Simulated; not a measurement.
# Si2C3: from a guess to a relaxed structure, part 2 of 3

Aim: relax a trial structure of Si2C3 and see where it ends.

DFT PBE, scalar-relativistic, plane waves, PAW. Earlier steps stand in the parts before.

## Step 4: Coarse relaxation

Contents of input.yaml:

```yaml
crystal:
  lattice:
    - [3.97775046, 0.0, 0.0]
    - [-1.98887523, 3.44483295, 0.0]
    - [0.0, 0.0, 5.96288726]
  atoms:
    - { symbol: Si, position: [0.33333333, 0.66666667, 0.5] }
    - { symbol: Si, position: [0.66666667, 0.33333333, 0.5] }
    - { symbol: C, position: [0.5, 0.0, 0.0] }
    - { symbol: C, position: [0.0, 0.5, 0.0] }
    - { symbol: C, position: [0.5, 0.5, 0.0] }
basis:
  ecutwfc: 420
kpoints:
  mp_grid: { grid: [6, 6, 4] }
hamiltonian:
  xc: pbe
scf:
  occupations: { method: gaussian, width: 0.1 }
  lower_state_search: "off"
output:
  forces: true
  stress: true
  eigenvalues: true
relax:
  adjacent_minimum: "off"
  f_tol: 0.04
  max_steps: 70
  cell: { stress_tol: 0.4 }
```

The run is started by

```console
> dft run input.yaml --threads 1 --pin off --max-ram 2560MiB --backend cpu --events-out ev --progress --plain --runs-dir out
```

The program printed:

```text
Warning: RAYON_NUM_THREADS=1 ignored (pool sized by the plan → 1); use --threads N
Engine: dft, x86_64-unknown-linux-gnu
Pseudopotentials: kind: paw
Pseudopotential: Si, paw, valence charge 4, recommended cutoff 420 eV (normal), Si.paw
Pseudopotential: C, paw, valence charge 4, recommended cutoff 420 eV (normal), C.paw
Functional definition: PBE
  parameter kappa = 0.804
  parameter beta = 0.06672455060314922
  exchange = pbe_x(kappa = kappa, mu = beta*pi^2/3)
  correlation = pbe_c(beta = beta)
Crystal: 5 atoms, lattice volume = 81.708 Å³
Basis set: ecut = 420 eV, 1591 PW (Γ), exchange–correlation on 54×54×80 points (8 copies of the dense FFT grid, shifted against one another)
Bands: 15, of which v1, the nominal top of the filled ones, is band 10 counted from 1 (9 counted from 0)
Symmetry: 24 space group operations
Space group: P6/mmm (ITA 191), of the structure as read, at distance tolerance 4.3e-5 Å
k-points: 21 of 144
Non-local potential: Si, projectors of the file, l = 0: 2, l = 1: 2, l = 2: 2
Non-local potential: C, projectors of the file, l = 0: 2, l = 1: 2, l = 2: 1
PAW form: soft (Blöchl's): semilocal exchange-correlation on the pseudo side does not see the compensation charge
PAW one-centre angular grid: Si, 110 points (default); XC on 64 Gauss nodes
PAW one-centre angular grid: C, 110 points (default); XC on 64 Gauss nodes
Initial density: superposition of atomic densities (neutral atoms: chi_scale 0, normalization atom), corrected by the library's trained network
Initial wavefunctions: pseudopotential atomic-orbital guess
Functional: x = pbe(κ = 0.804, μ = 0.2195149727645171), c = pbe(β = 0.06672455060314922)
SCF iter   1: F=—  HF=-2010.836091 eV  |F-HF|=—  |Δ(HF+E_count)|=         —  Δρ=8.90e-3  dr2=1.52e-1  ethr=1.77e-3  ⟨swp⟩=5.8  Hψ=1906  notcnv=0
preconditioner: auto → Kerker (q_TF=auto, 2.158 Å⁻¹)  [metal: Δε(μ)=0.027 eV  Ē_g=7.511 eV  σ=0.100 eV  W_gap=0.15  n_scr=22 (ndim 8)  ℏωp=18.4 eV  f_vac=0.005  D(μ)=5.38/eV (n_scr^D=54)]
SCF iter   2: F=—  HF=-2010.824064 eV  |F-HF|=—  |Δ(HF+E_count)|=   1.20e-2  Δρ=4.18e-3  dr2=3.63e-2  ethr=7.62e-4  ⟨swp⟩=1.0  Hψ=483  notcnv=0
preconditioner: auto → Resta (q_TF=auto, 2.158 Å⁻¹)  ε∞=7.0  [insulator: Δε(μ)=0.109 eV  Ē_g=7.517 eV  σ=0.100 eV  W_gap=0.53  n_scr=22 (ndim 8)  ℏωp=18.4 eV  f_vac=0.004  D(μ)=4.62/eV (n_scr^D=42)  ε∞_Penn≈7.0]
SCF iter   3: F=—  HF=-2010.821160 eV  |F-HF|=—  |Δ(HF+E_count)|=   2.90e-3  Δρ=5.38e-4  dr2=7.63e-4  ethr=1.81e-4  ⟨swp⟩=1.1  Hψ=312  notcnv=0
SCF iter   4: F=—  HF=-2010.821139 eV  |F-HF|=—  |Δ(HF+E_count)|=   2.07e-5  Δρ=1.46e-4  dr2=1.42e-5  ethr=3.81e-6  ⟨swp⟩=1.2  Hψ=319  notcnv=0
SCF iter   5: F=—  HF=-2010.821222 eV  |F-HF|=—  |Δ(HF+E_count)|=   8.30e-5  Δρ=2.15e-5  dr2=4.96e-7  ethr=7.10e-8  ⟨swp⟩=2.7  Hψ=519  notcnv=0
SCF iter   6: F=-2010.821223 eV  HF=-2010.821223 eV  |F-HF|=2.99e-8  |Δ(HF+E_count)|=   2.58e-7  Δρ=4.13e-6  dr2=2.14e-8  ethr=5.00e-10  ⟨swp⟩=7.1  Hψ=1540  notcnv=0
SCF 1 converged in 6 iterations: F = -2010.821223 eV  dr2 = 2.14e-8
relax step   1: F+E_penalty+E_count = -2010.82122271 eV  Δ(F+E_penalty+E_count) = +0.000e0 eV  max|allowed force component| = 6.661e-17 eV/Å  Δτ_max = 0.0000 Å  P = -19.117 GPa  Ω = 81.708 Å³  (6 SCF iters, dr2 threshold 1.00e-7 eV, accepted)
Crystal: 5 atoms, lattice volume = 71.054 Å³
Basis set: ecut = 420 eV, 1387 PW (Γ), exchange–correlation on 54×54×80 points (8 copies of the dense FFT grid, shifted against one another)
Initial density: handed on by an earlier stage of this run
Initial wavefunctions: those handed on with the density
iter 1 solved again at ethr=2.13e-3 eV; its pass at ethr=3.10e-3 eV (dr2=4.26e-1 eV) is discarded
SCF iter   1: F=—  HF=-2011.968129 eV  |F-HF|=—  |Δ(HF+E_count)|=         —  Δρ=1.15e-2  dr2=4.29e-1  ethr=2.13e-3  ⟨swp⟩=1.0  Hψ=2560  notcnv=0
preconditioner: auto → Kerker (q_TF=auto, 2.209 Å⁻¹)  [metal: Δε(μ)=0.089 eV  Ē_g=8.265 eV  σ=0.100 eV  W_gap=0.41  n_scr=20 (ndim 8)  ℏωp=19.7 eV  f_vac=0.000  D(μ)=5.49/eV (n_scr^D=54)]
SCF iter   2: F=—  HF=-2011.929554 eV  |F-HF|=—  |Δ(HF+E_count)|=   3.86e-2  Δρ=6.56e-3  dr2=1.20e-1  ethr=2.13e-3  ⟨swp⟩=1.0  Hψ=315  notcnv=0
SCF iter   3: F=—  HF=-2011.908609 eV  |F-HF|=—  |Δ(HF+E_count)|=   2.09e-2  Δρ=1.98e-3  dr2=1.40e-2  ethr=5.99e-4  ⟨swp⟩=1.1  Hψ=357  notcnv=0
SCF iter   4: F=—  HF=-2011.907044 eV  |F-HF|=—  |Δ(HF+E_count)|=   1.56e-3  Δρ=7.80e-4  dr2=1.22e-3  ethr=7.00e-5  ⟨swp⟩=1.1  Hψ=445  notcnv=0
SCF iter   5: F=—  HF=-2011.907146 eV  |F-HF|=—  |Δ(HF+E_count)|=   1.02e-4  Δρ=1.31e-4  dr2=3.77e-5  ethr=6.08e-6  ⟨swp⟩=2.3  Hψ=452  notcnv=0
SCF iter   6: F=—  HF=-2011.907241 eV  |F-HF|=—  |Δ(HF+E_count)|=   9.46e-5  Δρ=4.07e-5  dr2=1.90e-6  ethr=1.89e-7  ⟨swp⟩=2.1  Hψ=445  notcnv=0
SCF iter   7: F=-2011.907243 eV  HF=-2011.907243 eV  |F-HF|=1.84e-8  |Δ(HF+E_count)|=   1.97e-6  Δρ=7.56e-6  dr2=1.19e-7  ethr=2.50e-9  ⟨swp⟩=7.6  Hψ=1624  notcnv=0
SCF 2 converged in 7 iterations: F = -2011.907243 eV  dr2 = 1.19e-7
relax step   2: F+E_penalty+E_count = -2011.90724252 eV  Δ(F+E_penalty+E_count) = -1.086e0 eV  max|allowed force component| = 1.295e-16 eV/Å  Δτ_max = 0.0000 Å  P = -12.901 GPa  Ω = 71.054 Å³  energy of the carried Pulay correction = +1.058e-2 eV  (7 SCF iters, dr2 threshold 5.00e-7 eV, accepted)
Crystal: 5 atoms, lattice volume = 61.436 Å³
Basis set: ecut = 420 eV, 1183 PW (Γ), exchange–correlation on 54×54×80 points (8 copies of the dense FFT grid, shifted against one another)
iter 1 solved again at ethr=2.13e-3 eV; its pass at ethr=3.10e-3 eV (dr2=4.26e-1 eV) is discarded
SCF iter   1: F=—  HF=-2012.400946 eV  |F-HF|=—  |Δ(HF+E_count)|=         —  Δρ=1.29e-2  dr2=4.30e-1  ethr=2.13e-3  ⟨swp⟩=1.0  Hψ=2499  notcnv=0
preconditioner: auto → none  [metal: Δε(μ)=0.102 eV  Ē_g=9.027 eV  σ=0.100 eV  W_gap=0.46  n_scr=8 (ndim 8)  ℏωp=21.2 eV  f_vac=0.000  D(μ)=4.35/eV (n_scr^D=42)]
SCF iter   2: F=—  HF=-2012.330406 eV  |F-HF|=—  |Δ(HF+E_count)|=   7.05e-2  Δρ=5.50e-3  dr2=4.13e-2  ethr=2.13e-3  ⟨swp⟩=1.0  Hψ=315  notcnv=0
SCF iter   3: F=—  HF=-2012.321554 eV  |F-HF|=—  |Δ(HF+E_count)|=   8.85e-3  Δρ=1.16e-3  dr2=2.14e-3  ethr=2.07e-4  ⟨swp⟩=2.0  Hψ=582  notcnv=0  defer=1
SCF iter   4: F=—  HF=-2012.321453 eV  |F-HF|=—  |Δ(HF+E_count)|=   1.01e-4  Δρ=3.65e-4  dr2=9.09e-5  ethr=1.07e-5  ⟨swp⟩=1.4  Hψ=336  notcnv=0  defer=2
SCF iter   5: F=—  HF=-2012.321490 eV  |F-HF|=—  |Δ(HF+E_count)|=   3.74e-5  Δρ=3.36e-5  dr2=1.69e-6  ethr=4.54e-7  ⟨swp⟩=2.4  Hψ=489  notcnv=0  defer=2
SCF iter   6: F=-2012.321490 eV  HF=-2012.321490 eV  |F-HF|=5.04e-8  |Δ(HF+E_count)|=   1.76e-7  Δρ=6.13e-6  dr2=7.24e-8  ethr=2.50e-9  ⟨swp⟩=7.2  Hψ=1512  notcnv=0
SCF 3 converged in 6 iterations: F = -2012.321490 eV  dr2 = 7.24e-8
relax step   3: F+E_penalty+E_count = -2012.32149043 eV  Δ(F+E_penalty+E_count) = -4.142e-1 eV  max|allowed force component| = 1.628e-16 eV/Å  Δτ_max = 0.0000 Å  P = +1.102 GPa  Ω = 61.436 Å³  energy of the carried Pulay correction = +2.147e-2 eV  (6 SCF iters, dr2 threshold 5.00e-7 eV, accepted)
[... from here on, the SCF cycles and remarks between the steps are left out ...]
relax step   4: F+E_penalty+E_count = -2012.39421978 eV  Δ(F+E_penalty+E_count) = -7.273e-2 eV  max|allowed force component| = 1.110e-16 eV/Å  Δτ_max = 0.0000 Å  P = -0.183 GPa  Ω = 60.497 Å³  energy of the carried Pulay correction = +2.299e-2 eV  (6 SCF iters, dr2 threshold 5.00e-7 eV, accepted)
relax step   5: F+E_penalty+E_count = -2012.58071070 eV  Δ(F+E_penalty+E_count) = -1.865e-1 eV  max|allowed force component| = 5.898e-17 eV/Å  Δτ_max = 0.0000 Å  P = -0.699 GPa  Ω = 57.957 Å³  energy of the carried Pulay correction = +2.674e-2 eV  (6 SCF iters, dr2 threshold 5.00e-7 eV, accepted)
relax step   6: F+E_penalty+E_count = -2012.77864152 eV  Δ(F+E_penalty+E_count) = -1.979e-1 eV  max|allowed force component| = 7.401e-17 eV/Å  Δτ_max = 0.0000 Å  P = -0.776 GPa  Ω = 55.690 Å³  energy of the carried Pulay correction = +3.025e-2 eV  (6 SCF iters, dr2 threshold 5.00e-7 eV, accepted)
relax step   7: F+E_penalty+E_count = -2013.04319900 eV  Δ(F+E_penalty+E_count) = -2.646e-1 eV  max|allowed force component| = 4.422e-16 eV/Å  Δτ_max = 0.0000 Å  P = -1.110 GPa  Ω = 53.316 Å³  energy of the carried Pulay correction = +3.398e-2 eV  (6 SCF iters, dr2 threshold 5.00e-7 eV, accepted)
relax step   8: F+E_penalty+E_count = -2013.29978388 eV  Δ(F+E_penalty+E_count) = -2.566e-1 eV  max|allowed force component| = 2.017e-16 eV/Å  Δτ_max = 0.0000 Å  P = +1.823 GPa  Ω = 50.874 Å³  energy of the carried Pulay correction = +3.790e-2 eV  (6 SCF iters, dr2 threshold 5.00e-7 eV, accepted)
relax step   9: F+E_penalty+E_count = -2013.38330902 eV  Δ(F+E_penalty+E_count) = -8.353e-2 eV  max|allowed force component| = 9.252e-17 eV/Å  Δτ_max = 0.0000 Å  P = +6.574 GPa  Ω = 49.394 Å³  energy of the carried Pulay correction = +4.064e-2 eV  (6 SCF iters, dr2 threshold 5.00e-7 eV, accepted)
relax step  10: F+E_penalty+E_count = -2013.43909924 eV  Δ(F+E_penalty+E_count) = -5.579e-2 eV  max|allowed force component| = 2.220e-16 eV/Å  Δτ_max = 0.0000 Å  P = -0.600 GPa  Ω = 51.555 Å³  energy of the carried Pulay correction = +3.738e-2 eV  (6 SCF iters, dr2 threshold 5.00e-7 eV, accepted)
relax step  11: F+E_penalty+E_count = -2013.44192340 eV  Δ(F+E_penalty+E_count) = -2.824e-3 eV  max|allowed force component| = 2.628e-16 eV/Å  Δτ_max = 0.0000 Å  P = -0.821 GPa  Ω = 51.845 Å³  energy of the carried Pulay correction = +3.721e-2 eV  (6 SCF iters, dr2 threshold 5.00e-7 eV, accepted)
relax step  12: F+E_penalty+E_count = -2013.44640730 eV  Δ(F+E_penalty+E_count) = -4.484e-3 eV  max|allowed force component| = 2.070e-16 eV/Å  Δτ_max = 0.0000 Å  P = +0.092 GPa  Ω = 51.421 Å³  energy of the carried Pulay correction = +3.769e-2 eV  (6 SCF iters, dr2 threshold 5.00e-7 eV, accepted)
Basis set: ecut = 420 eV, 1057 PW (Γ), exchange–correlation on 54×54×54 points (8 copies of the dense FFT grid, shifted against one another)
Initial wavefunctions: pseudopotential atomic-orbital guess (no wavefunctions were taken with the density)
iter 1 solved again at ethr=3.23e-7 eV; its pass at ethr=3.10e-3 eV (dr2=6.47e-5 eV) is discarded
SCF iter   1: F=—  HF=-2013.440051 eV  |F-HF|=—  |Δ(HF+E_count)|=         —  Δρ=3.57e-4  dr2=8.84e-6  ethr=3.23e-7  ⟨swp⟩=3.1  Hψ=2811  notcnv=0
preconditioner: auto → none  [metal: Δε(μ)=0.034 eV  Ē_g=10.040 eV  σ=0.100 eV  W_gap=0.19  n_scr=8 (ndim 8)  ℏωp=23.2 eV  f_vac=0.000  D(μ)=0.88/eV (n_scr^D=2)]
SCF iter   2: F=—  HF=-2013.440118 eV  |F-HF|=—  |Δ(HF+E_count)|=   6.68e-5  Δρ=1.78e-4  dr2=1.77e-6  ethr=4.42e-8  ⟨swp⟩=2.3  Hψ=526  notcnv=0
SCF iter   3: F=—  HF=-2013.440130 eV  |F-HF|=—  |Δ(HF+E_count)|=   1.26e-5  Δρ=1.88e-5  dr2=2.84e-8  ethr=8.86e-9  ⟨swp⟩=2.0  Hψ=525  notcnv=0
iter 4 did not close the SCF: its close was put off for the readings that it lacked (scf_convergence_deferred on its scf_iter line)
SCF iter   4: F=-2013.440130 eV  HF=-2013.440130 eV  |F-HF|=3.29e-10  |Δ(HF+E_count)|=   1.26e-7  Δρ=1.91e-6  dr2=7.65e-10  ethr=1.42e-10  ⟨swp⟩=2.0  Hψ=527  notcnv=0
iter 5 did not close the SCF: its close was put off for the readings that it lacked (scf_convergence_deferred on its scf_iter line)
SCF iter   5: F=-2013.440130 eV  HF=-2013.440130 eV  |F-HF|=5.23e-12  |Δ(HF+E_count)|=  6.16e-10  Δρ=1.65e-7  dr2=4.57e-12  ethr=3.83e-12  ⟨swp⟩=2.1  Hψ=490  notcnv=0
SCF iter   6: F=-2013.440130 eV  HF=-2013.440130 eV  |F-HF|=9.09e-13  |Δ(HF+E_count)|=  5.91e-12  Δρ=2.12e-8  dr2=1.37e-13  ethr=1.00e-12  ⟨swp⟩=2.3  Hψ=973  notcnv=0
SCF 13 converged in 6 iterations: F = -2013.440130 eV  dr2 = 1.37e-13
relax step  13: F+E_penalty+E_count = -2013.44013025 eV  Δ(F+E_penalty+E_count) = +6.277e-3 eV  max|allowed force component| = 2.070e-16 eV/Å  Δτ_max = 0.0000 Å  P = -0.089 GPa  Ω = 51.421 Å³  stress off target by 1.82e-1 GPa  SCF on the basis re-selected at this cell (its energy is not comparable with the rows above)  (6 SCF iters)
basis re-selected at this cell: Δ(F+E_penalty+E_count) = +6.277e-3 eV, ΔP = -0.181 GPa vs the last step (what re-selecting the basis moved, of the pressure what is left beyond the Pulay correction that the steps carried, after the strain that the cell walked since its last selection, with what the two solves' SCF thresholds leave and, on support functions, any second-order correction that the steps lacked; it is no measure of the basis error at this ecutwfc). The dense FFT grid was sized anew with the basis: this SCF ran on 27×27×27 points, the steps before it on 27×27×40, so part of this shift can come from that change (see relax.cell in the input reference). This SCF's stress stands 1.82e-1 GPa from its target on what of the cell is left free (relax.cell.stress_tol is 4.00e-1 GPa) and its largest allowed force component is 2.07e-16 eV/Å (relax.f_tol is 4.00e-2 eV/Å): within both
SCF converged after 6 iterations
Free energy (F): -2013.440130 eV
Harris-Foulkes:  -2013.440130 eV  (|F-HF|=9.09e-13)
Internal energy: -2013.435719 eV  (E = F + TS)
E sigma→0 (E₀):  -2013.437924 eV
Entropy (-TS):   -0.004412 eV (-0.882 meV/atom)
Fermi energy:    10.034166 eV
--- Per-component energies (eV) ---
  E_band       = 60.350512
  E_kinetic    = 336.126833
  E_local      = -311.600401  (includes V_loc(G=0)·N_el)
  E_nonlocal   = 132.334595
  E_hartree    = 97.437459
  E_xc         = -254.228336
  E_vxc        = -271.927153  (∫ρ·V_xc dr)
  E_paw        = -1318.763531  (= ΣΔE_a)
  E_vpaw       = -19.458305  (= ΣTr[D̂ρ^β])
  E_aug_tail   = 0.000022  (compensation charges beyond the density's cutoff)
  E_ewald      = -694.742360
  E_smearing   = -0.004412  (= −TS)
  E_closure    = -0.000000  (closes the sum)
  Σ components = -2013.440130   (vs F -2013.440130, Δ=0.00e0)
--- Forces (eV/Å), atoms counted from 1 ---
  atom   1  Si     0.00000000    -0.00000000    -0.00000000
  atom   2  Si    -0.00000000     0.00000000     0.00000000
  atom   3  C      0.00000000     0.00000000     0.00000000
  atom   4  C      0.00000000     0.00000000     0.00000000
  atom   5  C     -0.00000000     0.00000000     0.00000000
  max |Σ_I F_I| component: 1.85e-17 eV/Å
--- Stress (GPa, compression-positive) ---
       -0.182078      -0.000000      -0.000000
       -0.000000      -0.182078       0.000000
       -0.000000       0.000000       0.096545
  P = ⅓ Tr σ = -0.0892 GPa (-0.892 kbar)
--- Band table (eV; the first three rows and the last of 21) ---
  k-point 0: bands = ["-7.5224", "0.6912", "1.4884", "1.9662", "2.4472", "2.4472", "5.5256", "5.5256", "9.2915", "9.2915", "10.8490", "10.8490", "13.7609", "13.8090", "14.0490"]
  k-point 1: bands = ["-7.0851", "-1.8382", "0.8626", "2.8589", "2.8589", "5.7634", "5.7634", "6.2447", "6.9200", "6.9200", "10.7213", "12.7214", "12.7214", "13.7596", "13.7596"]
  k-point 2: bands = ["-6.3878", "-3.5888", "1.0511", "3.6107", "3.6107", "5.2922", "5.2922", "6.0460", "6.0460", "9.5262", "10.0390", "11.6806", "11.6806", "13.9889", "15.9973"]
  k-point 20: bands = ["-3.9484", "-3.9484", "-0.6092", "-0.6092", "0.8073", "3.2913", "7.7813", "7.7813", "10.5636", "12.4413", "12.4413", "12.4872", "14.8396", "14.8396", "15.0111"]
--- Relaxed structure (12 steps of the walk, 12 accepted, 1 SCFs on fresh bases) ---
  F+E_penalty+E_count = -2013.44013025 eV   max|allowed force component| = 2.070e-16 eV/Å   (the final SCF, on the basis selected at the relaxed cell)
  cell:  # Å, volume = 51.4215 Å³
    - [3.907492919430368, -1.6771845735759624e-32, 7.098610146933352e-34]
    - [-1.953746459715184, 3.3839881333345194, -1.380588384784812e-33]
    - [1.0641243693868905e-33, -1.7753784815677655e-33, 3.8888178420568775]
  atoms:
    - { symbol: Si, position: [0.3333333333333333, 0.6666666666666666, 0.49999999999999994] }
    - { symbol: Si, position: [0.6666666666666666, 0.3333333333333333, 0.49999999999999994] }
    - { symbol: C, position: [0.5, 2.0499522716153583e-35, -2.1382117680737565e-50] }
    - { symbol: C, position: [-2.7755575615628914e-17, 0.49999999999999994, 4.276423536147513e-50] }
    - { symbol: C, position: [0.5, 0.49999999999999994, 2.1382117680737565e-50] }
```

Run time: 44 s. Hardware: 1 thread of AMD EPYC (Zen 3), shared host; peak memory 0.36 GiB.

The steps of the relaxation:

```csv
step,E - E(step 1) (eV/cell),largest force component (eV/Å),pressure (GPa),volume (Å³)
1,0.0000,0.0000,-19.12,81.71
2,-1.0860,0.0000,-12.90,71.05
3,-1.5003,0.0000,1.10,61.44
4,-1.5730,0.0000,-0.18,60.50
5,-1.7595,0.0000,-0.70,57.96
6,-1.9574,0.0000,-0.78,55.69
7,-2.2220,0.0000,-1.11,53.32
8,-2.4786,0.0000,1.82,50.87
9,-2.5621,0.0000,6.57,49.39
10,-2.6179,0.0000,-0.60,51.56
11,-2.6207,0.0000,-0.82,51.84
12,-2.6252,0.0000,0.09,51.42
13,-2.6189,0.0000,-0.09,51.42
```

Step 1 is the start. Step 13 repeats the geometry before it on a plane-wave basis chosen anew for that cell, so its energy need not be comparable with the rows above.

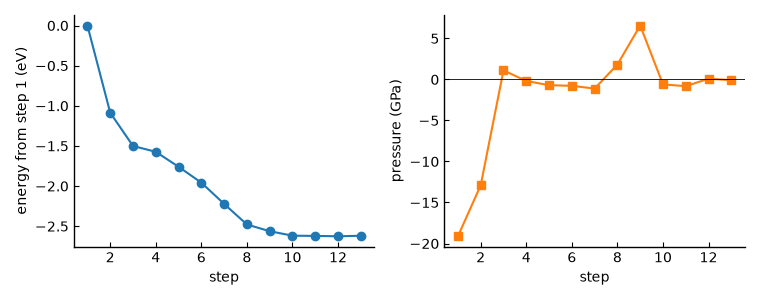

Energy and pressure along the relaxation.

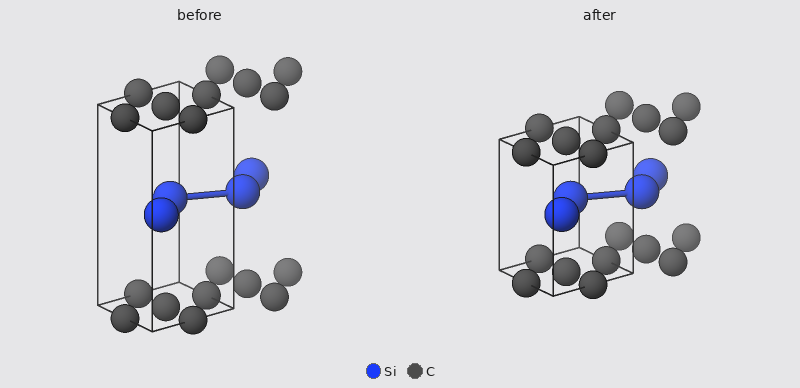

Before and after, at one scale.

|  | before | after | change |
| --- | --- | --- | --- |
| a (Å) | 3.978 | 3.907 | -1.8 % |
| b (Å) | 3.978 | 3.907 | -1.8 % |
| c (Å) | 5.963 | 3.889 | -34.8 % |
| volume (Å³/atom) | 16.34 | 10.28 | -37.1 % |
| shortest distance (Å) | 1.989 | 1.954 | -1.8 % |
| space group (0.01 Å) | P6/mmm | P6/mmm | same |

Forces and stress were held to the start's 24 operations: a distortion of lower symmetry was not tested.

## Step 5: Spin check on a coarse mesh

Contents of input.yaml:

```yaml
crystal:
  lattice:
    - [3.9074929194, 0.0, 0.0]
    - [-1.9537464597, 3.3839881333, 0.0]
    - [0.0, 0.0, 3.8888178421]
  atoms:
    - { symbol: Si, position: [0.3333333333, 0.6666666667, 0.5] }
    - { symbol: Si, position: [0.6666666667, 0.3333333333, 0.5] }
    - { symbol: C, position: [0.5, 0.0, 0.0], spin: 1.0 }
    - { symbol: C, position: [0.0, 0.5, 0.0], spin: 1.0 }
    - { symbol: C, position: [0.5, 0.5, 0.0], spin: 1.0 }
basis:
  ecutwfc: 420
kpoints:
  mp_grid: { grid: [6, 6, 4] }
hamiltonian:
  xc: pbe
scf:
  occupations: { method: gaussian, width: 0.1 }
  lower_state_search: "off"
output:
  forces: true
  stress: true
  eigenvalues: true
  populations: true
magnetization:
  spin_polarized: true
```

The run is started by

```console
> dft run input.yaml --threads 1 --pin off --max-ram 2560MiB --backend cpu --events-out ev --progress --plain --runs-dir out
```

The program printed (excerpt; [...] marks lines left out):

```text
[...]
SCF converged after 14 iterations
Magnetization: 0.0000 μB (10.0000 up, 10.0000 down)
Absolute magnetization: 0.0000 μB (∫|ρ↑−ρ↓|, with the PAW one-centre terms)
Spin contamination: 0.0000 ħ² per cell (⟨S²⟩ above its minimum at these occupations)
[...]
  k-point 0 ↑: bands = ["-7.5224", "0.6912", "1.4884", "1.9662", "2.4472", "2.4472", "5.5256", "5.5256", "9.2915", "9.2915", "10.8490", "10.8490", "13.7609", "13.8090", "14.0490", "14.0490", "15.3854"]
[...]
--- Löwdin populations: 5 sites ---
  site symbol       q [e]    m [muB]
     0     Si      3.2899     0.0000
     1     Si      3.2899     0.0000
     2      C      4.3612     0.0000
     3      C      4.3612     0.0000
     4      C      4.3612     0.0000
  spilling = 0.016826 (of n_electrons = 20.000000)
```

Wall time 8.5 s (1 thread of AMD EPYC (Zen 3), shared host); peak memory 0.33 GiB.

Site by site:

| atom | Löwdin electrons |
| --- | --- |
| Si1 | 3.29 |
| Si2 | 3.29 |
| C3 | 4.36 |
| C4 | 4.36 |
| C5 | 4.36 |

The Löwdin counts miss 0.34 of the 20 electrons, which the atomic orbitals do not span, so they are no charges.

The same cell is solved with trial moments on C. The largest site moment that stays is 0.00 μB and the cell's total 0.00 μB. The workflow keeps spin only above 0.25 μB on a site, so the next run goes without spin.

[end of part 2 of 3]
